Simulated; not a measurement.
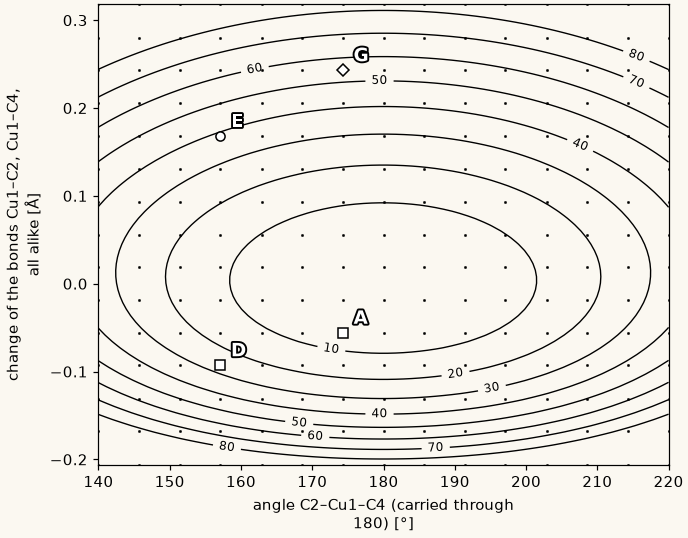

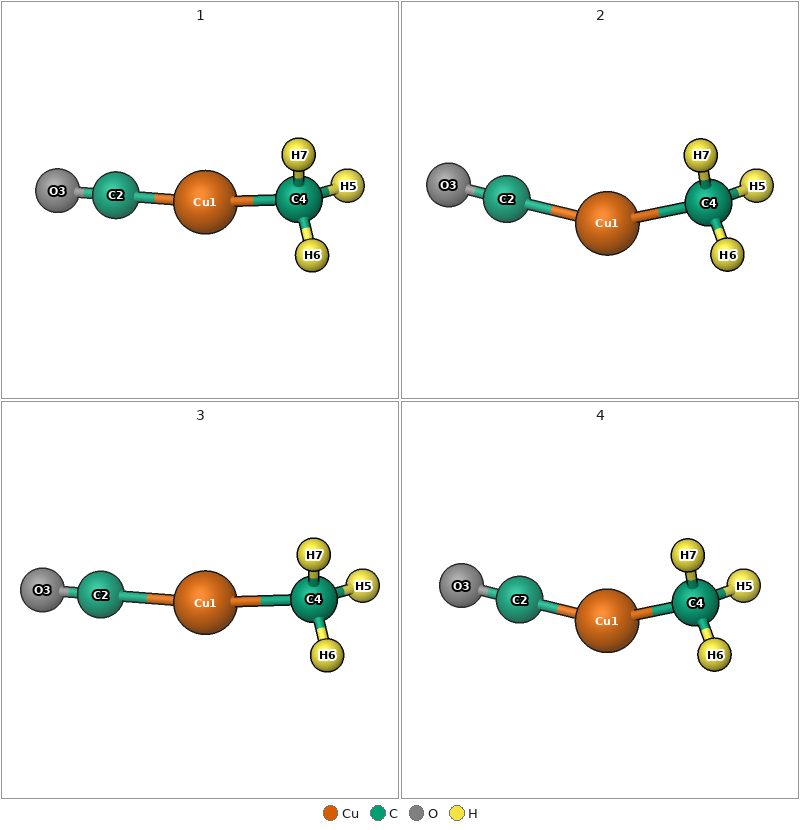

Cu(CO)Me (C₂H₃CuO). The first coordinate is: angle C2–Cu1–C4 (carried through 180); the second: change of the bonds Cu1–C2, Cu1–C4, all alike. Nothing is relaxed (all other coordinates rigid). The grid has 15 × 15 points. Points are written as (first, second). Energies: kJ/mol, counted from the relaxed molecule at the same level. These are results of RKS PBE-D4/def2-SVP, not measurements.

The picture shows contour lines labelled in kJ/mol (none above 80), dots at the grid points, lettered points. Between grid points the surface is interpolated. The numbered pictures are the structures at these points, in random order.

**Which structure belongs to which point?**

A is structure 1: (174.3°, −0.056 Å), 6 kJ/mol; D is structure 4: (157.1°, −0.093 Å), 26 kJ/mol; E is structure 2: (157.1°, 0.168 Å), 39 kJ/mol; G is structure 3: (174.3°, 0.243 Å), 55 kJ/mol.

Timing: the run behind this (7 atoms in its input) took 8.9 min of wall time on one thread of AMD EPYC 7R13 (Zen 3). Launch command: `dft run input.yaml --threads 1 --pin off --max-ram 2560MiB --backend cpu --events-out ev --progress --plain --runs-dir out`. The host was shared with other jobs. The program was a development build.
